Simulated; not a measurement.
C$_{3}$H$_{11}$AlO (charge +1): single-point calculation

C$_{3}$H$_{11}$AlO, charge +1, multiplicity 2, computed with BLYP/def2-SVP, UKS.

The geometry was optimised with wB97X-V/def2-SVP.

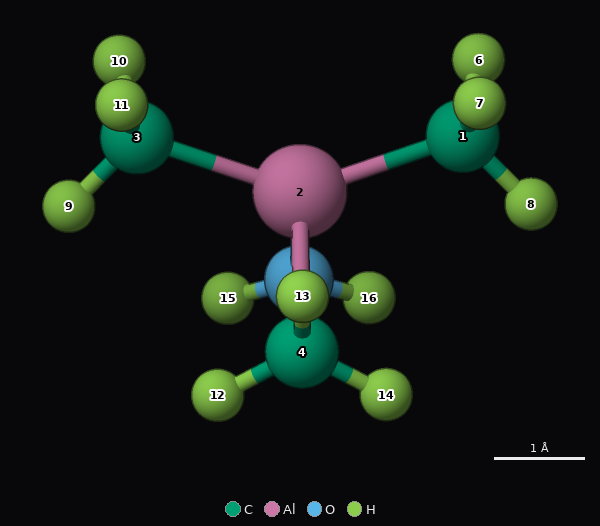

Fig. 1: The input geometry (ball-and-stick view, seen at a tilt; atoms are numbered from 1 in the order of the input). Sticks mark near contacts.

### Input
```yaml
crystal:
  periodic: [false, false, false]
  atoms:
    - {symbol: C, position_ang: [-0.717799, 0.614001, -1.818916]}
    - {symbol: Al, position_ang: [0.105529, 0.317724, -0.091680]}
    - {symbol: C, position_ang: [1.798099, 0.540154, 0.821960]}
    - {symbol: C, position_ang: [-0.148006, -2.004593, 0.084940]}
    - {symbol: O, position_ang: [-1.233708, 0.890297, 1.200252]}
    - {symbol: H, position_ang: [-0.706786, 1.693623, -2.057468]}
    - {symbol: H, position_ang: [-0.153364, 0.105168, -2.619055]}
    - {symbol: H, position_ang: [-1.763554, 0.268375, -1.887828]}
    - {symbol: H, position_ang: [1.806161, 0.163657, 1.859262]}
    - {symbol: H, position_ang: [2.066996, 1.612200, 0.853995]}
    - {symbol: H, position_ang: [2.610316, 0.023985, 0.281967]}
    - {symbol: H, position_ang: [0.104337, -2.144674, 1.143532]}
    - {symbol: H, position_ang: [0.622313, -2.257293, -0.655758]}
    - {symbol: H, position_ang: [-1.196420, -2.106549, -0.222227]}
    - {symbol: H, position_ang: [-1.051605, 1.125956, 2.125942]}
    - {symbol: H, position_ang: [-2.142508, 1.157959, 0.981061]}
basis:
  gaussian:
    orbitals: def2-SVP
total_charge: 1
magnetization:
  spin_polarized: true
  initial_magnetization: 1
hamiltonian:
  xc: {name: BLYP}
```

Run as:
```bash
dft run job.yaml --threads 8 --pin off --max-ram 17400MiB --events-out events.jsonl --progress --plain --runs-dir runs
```

### Log
```
Functional definition: BLYP
  name "BLYP"
  parameter beta = 0.0042
  parameter a = 0.04918
  parameter b = 0.132
  parameter c = 0.2533
  parameter d = 0.349
  exchange = b88_x(beta = beta)
  correlation = lyp_c(a = a, b = b, c = c, d = d)
1448 factors; their error is unknown
mean field evaluation 1: about -11886.5920 eV, gradient 8.5e1 eV
mean field evaluation 2: about -11838.5172 eV, gradient 1.2e2 eV
mean field evaluation 4: about -11918.1260 eV, gradient 1.2e1 eV
mean field evaluation 8: about -11918.9271 eV, gradient 2.9e-1 eV
mean field evaluation 16: about -11918.8738 eV, gradient 2.9e-4 eV
mean field -11918.87379278 eV, -438.0105329818 hartree, gradient 2.9e-5 eV, S^2 0.752336; 1 other end points of the search recorded, 0 dependent functions left out
reference -11918.87418069 eV, -438.0105472374 hartree; 25, 24 occupied and 104, 105 virtual orbitals, 1448 factors
Total energy: -11918.87418069 eV, -438.0105472374 hartree
```

### Results in brief

- outcome: converged
- total energy: −438.010547 hartree
- basis functions: 129
- ⟨S²⟩: 0.752
- SCF solution under orbital rotations: stable
- hardware: 8 threads of Arm Neoverse V2, 24 GiB of memory available, shared host
- wall time: 1.4 s (CPU time 9.4 s)
- peak memory: 0.22 GiB
